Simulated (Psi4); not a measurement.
# B3LYP/def2-SVP run of C2F3N (trifluoromethylisocyanide)

Aim: the vertical ionisation energy of C2F3N (trifluoromethylisocyanide) at B3LYP/def2-SVP, from 2 runs. 

The calculation is run with Psi4 1.11.

3 further runs of the same task are left out: 3 that didn't finish.

## Step 1: The molecule

The species is C2F3N (6 atoms), meant as a singlet with charge 0. As SMILES, `[C-]#[N+]C(F)(F)F`. Geometry: relaxed at PBE0-D4/def2-TZVP.

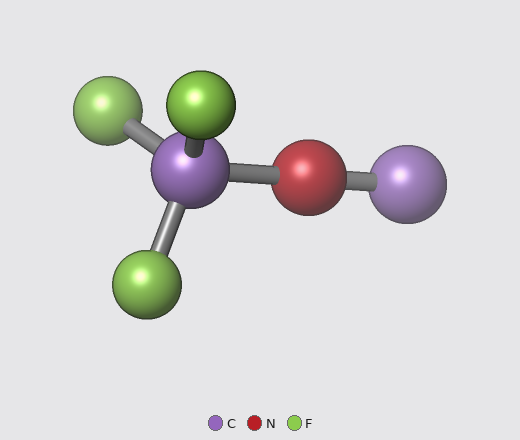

Viewed from a chosen angle; carbon purple, nitrogen red, fluorine green.

## Step 2: The energy at B3LYP/def2-SVP

c2f3n.inp

```
memory 2.2 GB

molecule molecule1 {
  0 1
  C      1.60224209    -3.28540225     1.71218636
  N      0.72559814    -1.48685541     0.77529794
  C     -0.32616673     0.66886856    -0.34854109
  F     -2.43991989     0.06999546    -1.54281020
  F      1.28083747     1.65067577    -1.99364216
  F     -0.84259108     2.38271788     1.39750916
  units au
  symmetry c1
  no_reorient
  no_com
}

set {
  basis                def2-SVP
  reference            rks
  puream               true
  e_convergence        1e-09
  d_convergence        1e-08
  scf_type             pk
  dft_radial_points    99
  dft_spherical_points 590
}

energy_value, wavefunction = energy('b3lyp', return_wfn=True)
oeprop(wavefunction, 'LOWDIN_CHARGES', 'WIBERG_LOWDIN_INDICES', 'QUADRUPOLE')
```

Started as:

```console
$ psi4 c2f3n.inp c2f3n.out -n 1
```

c2f3n.out:

```text
[...]
  Running in c1 symmetry.
[...]
  Nuclear repulsion =  237.787180708941122
[...]
  Multiplicity = 1
[...]
  Nalpha       = 23
  Nbeta        = 23
[...]
    Number of basis functions: 84
[...]
   @RKS iter   1:  -429.95912662189482   -1.67948e-01   7.40904e-03 DIIS/ADIIS
[...]
   @RKS iter  10:  -430.10549713603655   -3.06954e-12   8.10773e-09 DIIS
[...]
    Orbital Energies [Eh]
    ---------------------
    Doubly Occupied:
       1A    -24.760888     2A    -24.760813     3A    -24.760806
       4A    -14.408418     5A    -10.523474     6A    -10.279575
       7A     -1.356674     8A     -1.257039     9A     -1.257035
      10A     -1.000958    11A     -0.805055    12A     -0.690576
      13A     -0.646966    14A     -0.646965    15A     -0.512985
      16A     -0.512977    17A     -0.491845    18A     -0.480760
      19A     -0.480758    20A     -0.449904    21A     -0.412577
      22A     -0.412571    23A     -0.346864
[...]
  @RKS Final Energy:  -430.10549713603655
   => Energetics <=
    Nuclear Repulsion Energy =            237.7871807089411220
    One-Electron Energy =               -1064.8100236504503755
    Two-Electron Energy =                 436.5772099127829051
    DFT Exchange-Correlation Energy =     -39.6598641073102200
    Empirical Dispersion Energy =           0.0000000000000000
    VV10 Nonlocal Energy =                  0.0000000000000000
    Total Energy =                       -430.1054971360365471
[...]
 Multipole Moments:
 ------------------------------------------------------------------------------------
     Multipole            Electronic (a.u.)      Nuclear  (a.u.)        Total (a.u.)
 ------------------------------------------------------------------------------------
 L = 1.  Multiply by 2.5417464519 to convert [e a0] to [Debye]
 Dipole X            :          5.1019026           -5.2794224           -0.1775198
 Dipole Y            :        -10.4591149           10.8233120            0.3641971
 Dipole Z            :          5.4518398           -5.6415316           -0.1896918
 Magnitude           :                                                    0.4473654
 L = 2.  Multiply by 1.3450342976 to convert [e a0^2] to [Debye ang]
 Quadrupole XX       :       -118.1818061           94.4602561          -23.7215500
 Quadrupole XY       :         42.3923387          -41.0227862            1.3695525
[...]
```

Wall time 8.7 s (1 thread of AMD EPYC 9R45 (Zen 5), shared host); peak memory 0.99 GiB.

## Step 3: The doublet cation: energy and gradient at UB3LYP/def2-SVP

c2f3n.json

```json
{
  "schema_name": "qcschema_input",
  "schema_version": 1,
  "molecule": {
    "schema_name": "qcschema_molecule",
    "schema_version": 2,
    "symbols": ["C", "N", "C", "F", "F", "F"],
    "geometry": [1.60224209, -3.28540225, 1.71218636, 0.72559814, -1.48685541, 0.77529794, -0.32616673, 0.66886856, -0.34854109, -2.43991989, 0.06999546, -1.5428102, 1.28083747, 1.65067577, -1.99364216, -0.84259108, 2.38271788, 1.39750916],
    "molecular_charge": 1,
    "molecular_multiplicity": 2,
    "fix_symmetry": "c1"
  },
  "driver": "gradient",
  "model": {
    "method": "b3lyp",
    "basis": "def2-SVP"
  },
  "keywords": {
    "reference": "uks",
    "puream": true,
    "e_convergence": 1e-09,
    "d_convergence": 1e-08,
    "scf_type": "pk",
    "dft_radial_points": 99,
    "dft_spherical_points": 590,
    "maxiter": 100
  }
}
```

Started as:

```console
$ psi4 --qcschema c2f3n.json -n 1 --memory 2200MB
```

stdout:

```text
[...]
  Running in c1 symmetry.
[...]
  Nuclear repulsion =  237.787180708941150
[...]
  Multiplicity = 2
[...]
  Nalpha       = 23
  Nbeta        = 22
[...]
    Number of basis functions: 84
[...]
   @UKS iter   1:  -429.48785410430270    3.03325e-01   7.58491e-03 ADIIS/DIIS
[...]
   @UKS iter  15:  -429.64184590390175   -5.11591e-13   2.47567e-09 DIIS
[...]
   @S^2 Observed:                7.781534517E-01
[...]
    Orbital Energies [Eh]
    ---------------------
    Alpha Occupied:
       1A    -24.965466     2A    -24.965390     3A    -24.965388
       4A    -14.760835     5A    -10.748383     6A    -10.712425
       7A     -1.562410     8A     -1.459069     9A     -1.459066
      10A     -1.322363    11A     -1.091717    12A     -0.896005
      13A     -0.852560    14A     -0.852558    15A     -0.804170
      16A     -0.751651    17A     -0.751645    18A     -0.703779
      19A     -0.703779    20A     -0.698025    21A     -0.665957
      22A     -0.665955    23A     -0.645319
    Alpha Virtual:
      24A     -0.377041    25A     -0.377039    26A     -0.102166
[...]
  @UKS Final Energy:  -429.64184590390175
   => Energetics <=
    Nuclear Repulsion Energy =            237.7871807089411504
    One-Electron Energy =               -1053.4673128550030015
    Two-Electron Energy =                 425.3808248512453929
    DFT Exchange-Correlation Energy =     -39.3425386090853024
    Empirical Dispersion Energy =           0.0000000000000000
    VV10 Nonlocal Energy =                  0.0000000000000000
    Total Energy =                       -429.6418459039017534
[...]
 Multipole Moments:
 ------------------------------------------------------------------------------------
     Multipole            Electronic (a.u.)      Nuclear  (a.u.)        Total (a.u.)
 ------------------------------------------------------------------------------------
 L = 1.  Multiply by 2.5417464519 to convert [e a0] to [Debye]
 Dipole X            :          0.4032181            0.7999949            1.2032130
 Dipole Y            :         -0.8269279           -1.6399547           -2.4668826
 Dipole Z            :          0.4309159            0.8548547            1.2857706
 Magnitude           :                                                    3.0309136
[...]
  -Total Gradient:
     Atom            X                  Y                   Z
    ------   -----------------  -----------------  -----------------
       1        0.021116217762    -0.043337895157     0.022568907442
       2       -0.040976537509     0.084037343085    -0.043791784952
       3        0.041581139997    -0.085217983357     0.044436917822
       4       -0.011128555521     0.011988780811    -0.009553750487
       5       -0.002957594650     0.015463688759    -0.010560643057
       6       -0.007613659156     0.017070058609    -0.003118731103
[...]
```

The result, in JSON:

```text
{
 "driver": "gradient",
 "model": {
  "method": "b3lyp",
  "basis": "def2-SVP"
 },
 "success": true,
 "return_result": [0.021116217761752265, -0.04333789515726649, 0.022568907442386932, -0.04097653750873656, 0.08403734308505922, -0.0437917849523089, 0.041581139996932366, -0.08521798335675823, 0.04443691782209443, -0.011128555521170647, 0.011988780811494612, -0.00955375048684437, -0.002957594650254386, 0.015463688758502125, -0.010560643057393682, -0.00761365915615278, 0.017070058608774197, -0.0031187311034416854],
 "properties": {
  "calcinfo_nbasis": 84,
  "calcinfo_nmo": 84,
  "calcinfo_nalpha": 23,
  "calcinfo_nbeta": 22,
  "calcinfo_natom": 6,
  "nuclear_repulsion_energy": 237.78718070894115,
  "return_energy": -429.64184590390175,
  "return_gradient": [0.021116217761752265, -0.04333789515726649, 0.022568907442386932, -0.04097653750873656, 0.08403734308505922, -0.0437917849523089, 0.041581139996932366, -0.08521798335675823, 0.04443691782209443, -0.011128555521170647, 0.011988780811494612, -0.00955375048684437, -0.002957594650254386, 0.015463688758502125, -0.010560643057393682, -0.00761365915615278, 0.017070058608774197, -0.0031187311034416854],
  "scf_one_electron_energy": -1053.467312855003,
  "scf_two_electron_energy": 425.3808248512454,
  "scf_xc_energy": -39.3425386090853,
  "scf_dipole_moment": [1.203212974457632, -2.46688263264423, 1.2857705742670982],
  "scf_total_energy": -429.64184590390175,
  "scf_total_gradient": [0.021116217761752265, -0.04333789515726649, 0.022568907442386932, -0.04097653750873656, 0.08403734308505922, -0.0437917849523089, 0.041581139996932366, -0.08521798335675823, 0.04443691782209443, -0.011128555521170647, 0.011988780811494612, -0.00955375048684437, -0.002957594650254386, 0.015463688758502125, -0.010560643057393682, -0.00761365915615278, 0.017070058608774197, -0.0031187311034416854],
  "scf_iterations": 15
 }
}
```

Wall time 21 s (1 thread of AMD EPYC 9R45 (Zen 5), shared host); peak memory 0.99 GiB.

## Step 4: Results

Level: B3LYP/def2-SVP.

| quantity | value |
| --- | --- |
| singlet C2F3N: total energy | -430.10550 Eh |
| singlet C2F3N: dipole moment | 1.14 D |
| singlet C2F3N: HOMO energy | -9.44 eV |
| singlet C2F3N: LUMO energy | -0.89 eV |
| singlet C2F3N: HOMO–LUMO gap | 8.55 eV |
| doublet cation: total energy | -429.64185 Eh |
| doublet cation: HOMO energy (highest over α and β) | -17.56 eV |
| doublet cation: LUMO energy (lowest over α and β) | -15.44 eV |
| doublet cation: ⟨S²⟩ | 0.778 |
| doublet cation: largest force on an atom | 5.385 eV/Å |
| vertical ionisation energy (to the doublet cation) | 12.617 eV |

In words: Removing an electron at fixed nuclei costs 12.62 eV (1217 kJ/mol). −ε(HOMO) before ionisation, 9.44 eV, is 3.18 eV below this ionisation energy.
